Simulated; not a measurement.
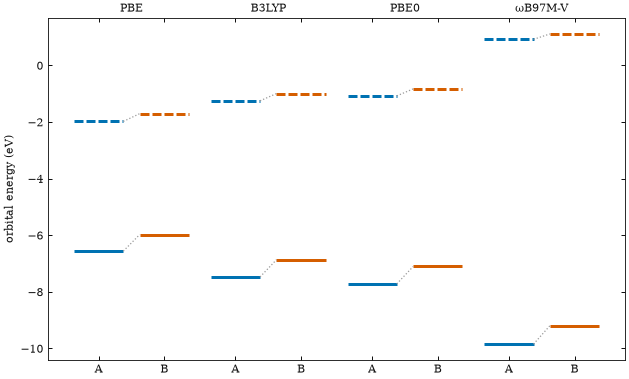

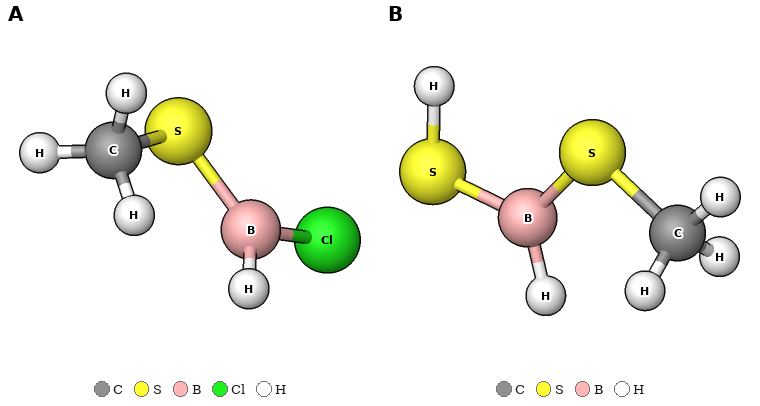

One change: A, CH₄BClS (SMILES CSBCl), becomes B, CH₅BS₂ (SMILES CSBS). Cl on B is replaced by SH. HOMO (solid) and LUMO (dashed) computed in def2-TZVPP at PBE0-D4/def2-TZVP geometries, both minima by their frequencies, gas phase. Empty levels above zero depend strongly on the basis.

**What does the change do to HOMO and LUMO?**

PBE: the HOMO rises by 0.58 eV, the LUMO rises by 0.28 eV, and the separation goes from 4.58 to 4.27 eV. B3LYP: the HOMO rises by 0.61 eV, the LUMO rises by 0.26 eV, and the separation goes from 6.22 to 5.87 eV. PBE0: the HOMO rises by 0.61 eV, the LUMO rises by 0.25 eV, and the separation goes from 6.64 to 6.27 eV. ωB97M-V: the HOMO rises by 0.65 eV, the LUMO rises by 0.19 eV, and the separation goes from 10.77 to 10.31 eV.

**Do the functionals agree on the effect?**

They agree on the direction for both levels; the HOMO shift lies between 0.58 and 0.65 eV and the LUMO shift between 0.19 and 0.28 eV, while the separations themselves differ by up to 6.2 eV between functionals.

Note: one conformer of each flexible molecule.
